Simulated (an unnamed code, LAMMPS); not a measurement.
glassy 69SiO2-10CaO-10Na2O-10BaO (mol %): Lowdin charge (valence less population).

Method: Kohn-Sham DFT, PBE, PAW (set soft_2), plane waves (unnamed code). Settings: cutoff 420 eV, 1×1×1 k-mesh, fixed occupations. One k-point samples the zone, so gaps and level spacings can miss the band edges. The program's warnings: xc potential rough in thin density. No spin–orbit coupling is included, so levels derived from the heavy atoms are approximate.

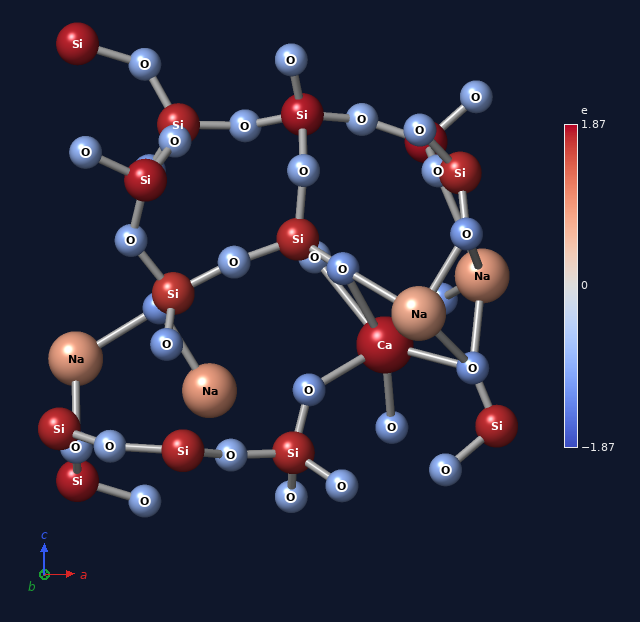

Atoms coloured by Lowdin charge (valence less population). Drawn is a slice 5 Å thick, seen along the normal of the ac plane.

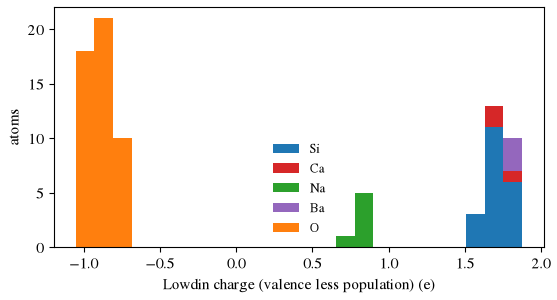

Lowdin charge (valence less population) as a stacked histogram.

What are the main numbers here, and why do they look so?

Electrons move towards the most electronegative element, O, which turns negative. Of the Lowdin charge (valence less population) by atom, the largest in size is 1.87 e, on Ba30; means by element: Si 1.71, Ca 1.74, Na 0.78, Ba 1.86, O -0.89.

These charges lack the spilled electrons, 0.077 e an atom on average. Lowdin charge (valence less population) by element, in e:

```
element  atoms   mean  spread (r.m.s.)  least  largest
     Si     20   1.71             0.05   1.62     1.79
     Ca      3   1.74             0.02   1.72     1.76
     Na      6   0.78             0.04   0.69     0.82
     Ba      3   1.86             0.01   1.85     1.87
      O     49  -0.89             0.10  -1.05    -0.77
```

The atoms farthest from the mean of their element:

```
atom       x, y, z (Å)  Lowdin charge (valence less population) (e)
 O75  2.82, 0.74, 5.56                                        -1.05
 O78  1.72, 9.34, 2.78                                        -1.03
 O72  9.08, 7.11, 4.54                                        -1.03
 O81  9.63, 4.27, 3.15                                        -1.03
 O53  2.33, 6.58, 4.42                                        -1.03
 O57  4.85, 1.50, 6.75                                        -1.02
 O60  9.38, 2.88, 6.46                                        -1.02
 O63  7.83, 1.11, 3.39                                        -1.02
```

Measured cost of this study's runs, whether or not they are used above (Ba3Na6Ca3Si20O49, 81 atoms), on shared hosts:

| program | run | level | k-mesh | cutoff | hardware | wall time |
| --- | --- | --- | --- | --- | --- | --- |
| unnamed code | SCF and DOS | PBE | 1×1×1 | 420 eV | 4 threads of Arm Neoverse V2 | 17 s |
| unnamed code | SCF | PBE, low-accuracy support functions | 1×1×1 | 420 eV | 4 threads of Arm Neoverse V2 | 2.1 min |
| unnamed code | SCF | PBE, medium-accuracy support functions | 1×1×1 | 464 eV | 4 threads of Arm Neoverse V2 | 2.3 min |

[Logs are printed without paths, hosts, clocks, repeated set-up lines and the standing remarks that a program may print on its own settings, such as how far it seeks lower states.]

[Hosts, paths, dates, database ids (printed as entryN), source tags and the programs' standing remarks are cut or masked in the printed files.]
